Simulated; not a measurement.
BH₄O: geometry relaxation

System: BH₄O, multiplicity 2.
Method: UKS PBE0-D4/def2-mTZVP.

The input holds or restrains some coordinates. It belongs to a series of runs on one base structure; here: pulled along the bonds that form and break, towards end B. Figures and captions count atoms from 1; the log counts them from 0 in places.

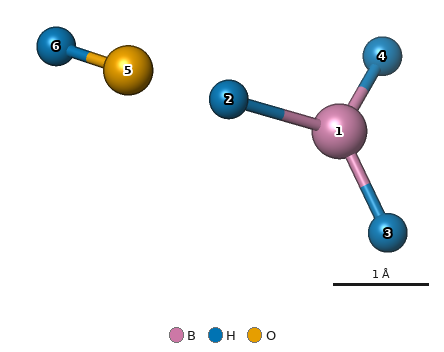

Fig. 1: The starting structure (ball-and-stick view, seen at a tilt; atoms are numbered from 1 in the order of the input).

The input:
```yaml
crystal:
  periodic: [false, false, false]
  atoms:
    - { symbol: B, position_ang: [0.0, 0.0, 0.0] }
    - { symbol: H, position_ang: [0.0, 0.0, 1.44] }
    - { symbol: H, position_ang: [1.0305, 0.0, -0.595] }
    - { symbol: H, position_ang: [-1.0305, 0.0, -0.595] }
    - { symbol: O, position_ang: [0.0, 0.0, 2.75] }
    - { symbol: H, position_ang: [-0.5144, -0.8011, 3.0871] }
magnetization:
  spin_polarized: true
  initial_magnetization: 1
basis:
  gaussian: { orbitals: def2-mTZVP }
hamiltonian:
  xc: pbe0
  dispersion: d4
relax:
  f_tol: 0.15
  max_steps: 25
  restrain:
    - { distance: [1, 4], at: 1.01, k: 30.0 }
    - { distance: [0, 1], at: 2.39, k: 30.0 }
```

Machine: 1 thread of Intel Xeon @ 2.50GHz (Skylake/Cascade Lake), 189 GiB of memory available, shared host.

Launched with:
```bash
dft run input.yaml --threads 1 --pin off --max-ram 2048MiB --backend cpu --events-out ev --progress --plain --runs-dir out
```

The program's output:
```
The last accepted step is kept in [file] (removed where the run ends without a failure and the disk answers)
Engine: dft, x86_64-unknown-linux-gnu
Functional definition: PBE0
  parameter a = 0.25
  parameter kappa = 0.804
  parameter beta = 0.06672455060314922
  exchange = (1 - a)*pbe_x(kappa = kappa, mu = beta*pi^2/3) + a*exact_x
  correlation = pbe_c(beta = beta)
570 factors; integrals over basis functions are off by at most 6.6e-4 eV
mean field evaluation 1: about -2777.9206 eV, gradient 3.3e1 eV
mean field evaluation 2: about -2712.6356 eV, gradient 9.8e1 eV
mean field evaluation 4: about -2781.8699 eV, gradient 4.3e0 eV
mean field evaluation 8: about -2782.0438 eV, gradient 2.6e-1 eV
mean field evaluation 16: about -2782.0442 eV, gradient 3.6e-4 eV
mean field -2782.04421051 eV, -102.2382389988 hartree, gradient 2.9e-5 eV, S^2 0.759502; 2 other end points of the search recorded, 0 dependent functions left out
the calculation of the forces begins
reference -2782.04423935 eV, -102.2382400589 hartree; 9, 8 occupied and 46, 47 virtual orbitals, 570 factors
relax step   1: F+E_penalty+E_count = -2782.07592219 eV  Δ(F+E_penalty+E_count) = +0.000e0 eV  max|allowed force component| = 1.259e0 eV/Å  E_restraint = 14.88750000 eV  max|allowed force component, restraints' pulls added| = 3.787e1 eV/Å  Δτ_max = 0.0000 Å  (41 SCF iters, accepted)
  distance H 1 - O 4 = 1.3100 Å
  distance B 0 - H 1 = 1.4400 Å
these checks for a lower state are left out or cut short: starts, cluster_reference, orbital_swaps, neighbouring_geometries, increment
570 factors; integrals over basis functions are off by at most 5.6e-4 eV
mean field evaluation 32: about -2782.3621 eV, gradient 2.7e-5 eV
mean field -2782.36212752 eV, -102.2499222334 hartree, gradient 2.8e-5 eV, S^2 0.754402; 0 other end points of the search recorded, 0 dependent functions left out
the calculation of the forces begins
reference -2782.36215861 eV, -102.2499233761 hartree; 9, 8 occupied and 46, 47 virtual orbitals, 570 factors
relax step   2: F+E_penalty+E_count = -2782.39553404 eV  Δ(F+E_penalty+E_count) = -3.196e-1 eV  max|allowed force component| = 2.903e0 eV/Å  E_restraint = 5.58329564 eV  max|allowed force component, restraints' pulls added| = 2.423e1 eV/Å  Δτ_max = 0.1948 Å  (37 SCF iters, accepted)
  distance H 1 - O 4 = 1.1211 Å
  distance B 0 - H 1 = 1.7901 Å
these checks for a lower state are left out or cut short: starts, cluster_reference, orbital_swaps, neighbouring_geometries, increment
570 factors; integrals over basis functions are off by at most 6.2e-4 eV
mean field -2782.51921275 eV, -102.2556950094 hartree, gradient 8.4e-6 eV, S^2 0.752372; 0 other end points of the search recorded, 0 dependent functions left out
the calculation of the forces begins
reference -2782.51924460 eV, -102.2556961796 hartree; 9, 8 occupied and 46, 47 virtual orbitals, 570 factors
relax step   3: F+E_penalty+E_count = -2782.55123388 eV  Δ(F+E_penalty+E_count) = -1.557e-1 eV  max|allowed force component| = 3.920e0 eV/Å  E_restraint = 1.20089507 eV  max|allowed force component, restraints' pulls added| = 6.770e0 eV/Å  Δτ_max = 0.1949 Å  (41 SCF iters, accepted)
  distance H 1 - O 4 = 0.9184 Å
  distance B 0 - H 1 = 2.1223 Å
these checks for a lower state are left out or cut short: starts, cluster_reference, orbital_swaps, neighbouring_geometries, increment
570 factors; integrals over basis functions are off by at most 6.1e-4 eV
mean field -2782.68400475 eV, -102.2617510036 hartree, gradient 1.1e-5 eV, S^2 0.752463; 0 other end points of the search recorded, 0 dependent functions left out
the calculation of the forces begins
reference -2782.68403692 eV, -102.2617521857 hartree; 9, 8 occupied and 46, 47 virtual orbitals, 570 factors
relax step   4: F+E_penalty+E_count = -2782.71322618 eV  Δ(F+E_penalty+E_count) = -1.620e-1 eV  max|allowed force component| = 1.190e0 eV/Å  E_restraint = 0.00825711 eV  max|allowed force component, restraints' pulls added| = 1.421e0 eV/Å  Δτ_max = 0.1950 Å  (35 SCF iters, accepted)
  distance H 1 - O 4 = 0.9981 Å
  distance B 0 - H 1 = 2.3698 Å
these checks for a lower state are left out or cut short: starts, cluster_reference, orbital_swaps, neighbouring_geometries, increment
570 factors; integrals over basis functions are off by at most 6.3e-4 eV
mean field -2782.77798795 eV, -102.2652048223 hartree, gradient 2.2e-5 eV, S^2 0.751504; 0 other end points of the search recorded, 0 dependent functions left out
the calculation of the forces begins
reference -2782.77801945 eV, -102.2652059802 hartree; 9, 8 occupied and 46, 47 virtual orbitals, 570 factors
relax step   5: F+E_penalty+E_count = -2782.80678958 eV  Δ(F+E_penalty+E_count) = -9.356e-2 eV  max|allowed force component| = 8.762e-1 eV/Å  E_restraint = 0.00738841 eV  max|allowed force component, restraints' pulls added| = 3.662e-1 eV/Å  Δτ_max = 0.1475 Å  (33 SCF iters, accepted)
  distance H 1 - O 4 = 0.9889 Å
  distance B 0 - H 1 = 2.3833 Å
these checks for a lower state are left out or cut short: starts, cluster_reference, orbital_swaps, neighbouring_geometries, increment
570 factors; integrals over basis functions are off by at most 6.3e-4 eV
mean field -2782.78158641 eV, -102.2653370635 hartree, gradient 2.1e-5 eV, S^2 0.751511; 0 other end points of the search recorded, 0 dependent functions left out
the calculation of the forces begins
reference -2782.78161795 eV, -102.2653382226 hartree; 9, 8 occupied and 46, 47 virtual orbitals, 570 factors
relax step   6: F+E_penalty+E_count = -2782.81031721 eV  Δ(F+E_penalty+E_count) = -3.528e-3 eV  max|allowed force component| = 7.107e-1 eV/Å  E_restraint = 0.00853524 eV  max|allowed force component, restraints' pulls added| = 2.114e-2 eV/Å  Δτ_max = 0.0391 Å  (34 SCF iters, accepted)
  distance H 1 - O 4 = 0.9861 Å
  distance B 0 - H 1 = 2.3896 Å
570 factors; integrals over basis functions are off by at most 6.3e-4 eV
mean field evaluation 64: about -2782.7816 eV, gradient 2.1e-5 eV
```

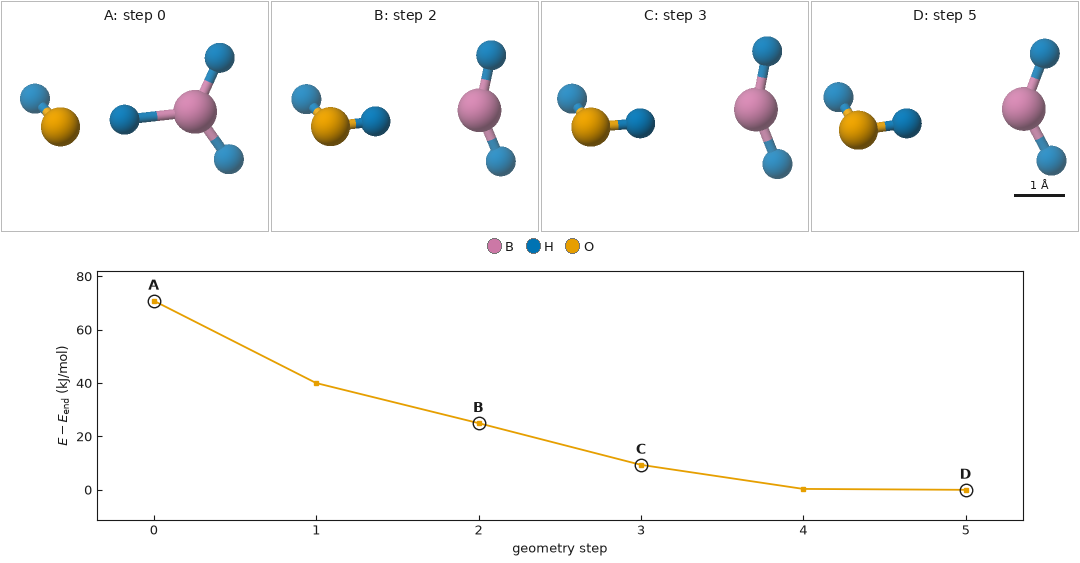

Fig. 2: Frames of the restrained relaxation (ball-and-stick view, seen on its broad side) above the curves, on which the letters mark them (the first geometry is step 0 here and step 1 in the log).

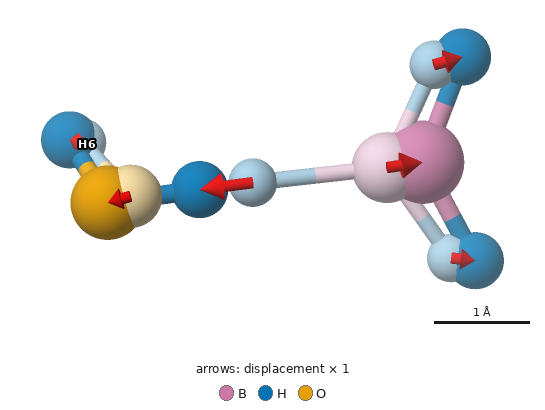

Fig. 3: Start (faint) and end (solid) with the displacements as red arrows, at true length (ball-and-stick view, seen on its broad side). The two geometries are laid on each other by the best rigid fit. The energy falls by 70.9 kJ/mol in 5 geometry steps. The largest force component goes from 1.3 to 0.71 eV/Å. The largest move after the best rigid fit is that of H2, 0.57 Å. By element the largest moves are H 0.57 Å, B 0.38 Å, O 0.25 Å. Among the contacts that change: B1–H2 1.440 → 2.390 Å, H2–O5 1.310 → 0.986 Å, O5–H6 1.010 → 0.963 Å. New bonds form: H2–O5 (1.31 → 0.99 Å). Among the angles that change: H3–B1–H4 120.0° → 131.1°. (Atoms are counted from 1 in the order of the input.)

```
mean field -2782.78158641 eV, -102.2653370635 hartree, gradient 2.1e-5 eV, S^2 0.751511; 3 other end points of the search recorded, 0 dependent functions left out
the calculation of the forces begins
reference -2782.78161795 eV, -102.2653382226 hartree; 9, 8 occupied and 46, 47 virtual orbitals, 570 factors
Total energy: -2782.81034875 eV, -102.2663940601 hartree
Atom 0 at    -0.012494    -0.008880    -0.383916 Å, force    -0.012878     0.021049     0.018028 eV/Å
Atom 1 at     0.014047    -0.028802     2.005501 Å, force     0.025344    -0.035843     0.697497 eV/Å
Atom 2 at     1.081984     0.052253    -0.838285 Å, force     0.003610    -0.004772    -0.003169 eV/Å
Atom 3 at    -1.077477    -0.003052    -0.908990 Å, force     0.007292    -0.008547    -0.002068 eV/Å
Atom 4 at     0.045685    -0.052612     2.990854 Å, force    -0.021019     0.024648    -0.710683 eV/Å
Atom 5 at    -0.566145    -0.760007     3.221936 Å, force    -0.002350     0.003464     0.000395 eV/Å
Dipole moment:    -0.201131    -0.212094    -0.443956 e Å
```

Trajectory as extended XYZ (Å, eV, eV/Å), 6 frames, from step=1 to step=6:
```
6
Properties=species:S:1:pos:R:3:forces:R:3 step=1 energy=-2782.07592
B     0.0000    0.0000    0.0000   -0.0539  -0.0320   0.1997
H     0.0000    0.0000    1.4400   -0.1397  -0.2463   0.3748
H     1.0305    0.0000   -0.5950    0.1659   0.0087   0.2925
H    -1.0305    0.0000   -0.5950   -0.1598  -0.0125   0.2635
O     0.0000    0.0000    2.7500   -0.5937  -0.9771  -0.0721
H    -0.5144   -0.8011    3.0871    0.7813   1.2593  -1.0585
6
Properties=species:S:1:pos:R:3:forces:R:3 step=2 energy=-2782.39553
B    -0.0006   -0.0005   -0.1554    0.0184   0.0346   0.9050
H    -0.0019   -0.0034    1.6347   -0.2356  -0.3702   2.9026
H     1.0509    0.0001   -0.6120    0.9747  -0.0067  -0.4412
H    -1.0511   -0.0002   -0.6126   -0.9972  -0.0204  -0.4615
O    -0.0016   -0.0033    2.7559   -0.3659  -0.6066  -1.9983
H    -0.5102   -0.7938    3.0765    0.6056   0.9692  -0.9066
6
Properties=species:S:1:pos:R:3:forces:R:3 step=3 energy=-2782.55123
B     0.0005    0.0021   -0.2929   -0.0382  -0.0168   1.2611
H    -0.0081   -0.0130    1.8293   -0.1806  -0.2807  -3.1543
H     1.0780   -0.0002   -0.6298    1.3557   0.0137  -0.7687
H    -1.0783   -0.0007   -0.6303   -1.3190   0.0055  -0.7670
O    -0.0037   -0.0069    2.7477   -0.1289  -0.2219   3.9201
H    -0.5029   -0.7823    3.0631    0.3111   0.5002  -0.4912
6
Properties=species:S:1:pos:R:3:forces:R:3 step=4 energy=-2782.71323
B     0.0019    0.0035   -0.4248   -0.0048   0.0021   0.6021
H     0.0146    0.0212    1.9448   -0.1227  -0.1965   1.1713
H     1.1475    0.0043   -0.7589   -0.4094   0.0035  -0.2906
H    -1.1442    0.0018   -0.7590    0.4168   0.0014  -0.2921
O    -0.0139   -0.0266    2.9414    0.4898   0.7507  -1.1902
H    -0.5205   -0.8053    3.1436   -0.3697  -0.5611  -0.0006
6
Properties=species:S:1:pos:R:3:forces:R:3 step=5 energy=-2782.80679
B    -0.0040    0.0050   -0.3756    0.0119  -0.0052   0.0836
H     0.0053   -0.0034    2.0076    0.0443  -0.0103   0.7979
H     1.0772    0.0270   -0.8530    0.1188   0.0075  -0.0276
H    -1.0698   -0.0024   -0.8863   -0.1333   0.0003  -0.0442
O     0.0251   -0.0413    2.9955    0.0253   0.0899  -0.8762
H    -0.5481   -0.7859    3.1989   -0.0669  -0.0821   0.0663
6
Properties=species:S:1:pos:R:3:forces:R:3 step=6 energy=-2782.81032
B    -0.0125   -0.0089   -0.3839   -0.0129   0.0210   0.0180
H     0.0140   -0.0288    2.0055    0.0253  -0.0358   0.6975
H     1.0820    0.0523   -0.8383    0.0036  -0.0048  -0.0032
H    -1.0775   -0.0031   -0.9090    0.0073  -0.0085  -0.0021
O     0.0457   -0.0526    2.9909   -0.0210   0.0246  -0.7107
H    -0.5661   -0.7600    3.2219   -0.0024   0.0035   0.0004
```

Results in brief:

```csv
quantity,value
outcome,converged under the restraints of the input
total energy,−2782.8103 eV
mean-field energy,−2782.7816 eV
⟨S²⟩,0.752
"largest force (length of the vector) at the end, held atoms and coordinates included",0.711 eV/Å
wall time,28 s
peak memory,0.13 GiB
```
